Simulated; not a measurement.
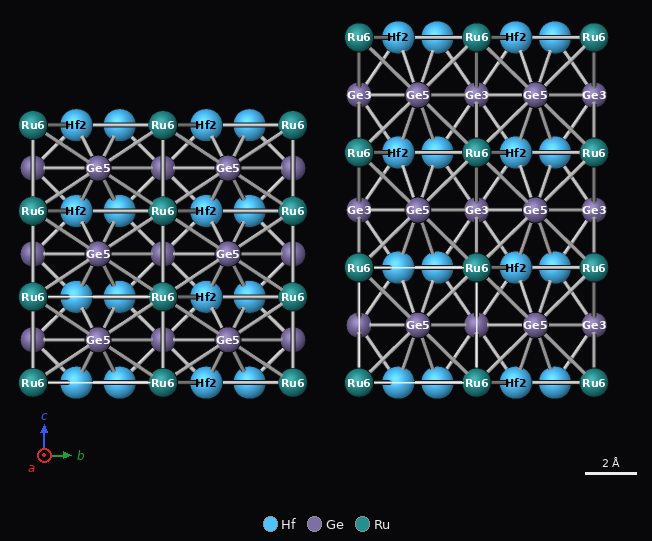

Two geometries of crystalline Hf₂Ge₃Ru (a generated structure, set up in P6/mmm) (coarse preliminary run), drawn at one scale. One is the start of a relaxation, the other its converged end. Style: ball-and-stick. Shown: the cell of the calculation, repeated 1 × 2 × 3 with one cell outlined, along the a axis.

Level of theory: DFT PBE, scalar-relativistic, plane waves, PAW. Set-up: plane-wave cutoff 420 eV; k-point mesh 3 × 3 × 6; occupations gaussian; smearing width 0.1 eV; no spin polarisation; cell and atoms relaxed; force threshold 0.04 eV/Å; at most 70 steps.

Which of the two is the end point?

Answer. The right one is the relaxed one. Over 11 accepted moves (13 points after the start) the energy falls by 804 meV per atom. All forces vanish by symmetry, so only the cell relaxes. The pressure goes from 32.18 to 0.30 GPa. At 2 points the geometry stayed and the basis and grid were re-selected for the new cell (energy shift of 59.8 meV per atom at most each time). The atoms keep their places relative to the cell (all moves are under 0.005 Å). Cell: a = b 5.960 → 5.393 Å (−9.5 %), c 3.410 → 4.573 Å (+34.1 %). Volume +9.8 %. Some distances before and after: Hf–Hf 3.410 → 4.573 Å, Ru–Ru 3.410 → 4.573 Å, Ge–Hf 2.422 → 2.766 Å, Hf–Ru 3.441 → 3.113 Å. The space group stays P6/mmm (No. 191).

Run time: the PBE cell relaxation behind this (6 atoms in its input) took 78 s of wall time on one thread of Arm Neoverse V2, with a peak memory of 0.45 GiB. Launch command: `dft run input.yaml --threads 1 --pin off --max-ram 2560MiB --backend cpu --events-out ev --progress --plain --runs-dir out`. The host was shared, so the time is rough. The program was a development build.
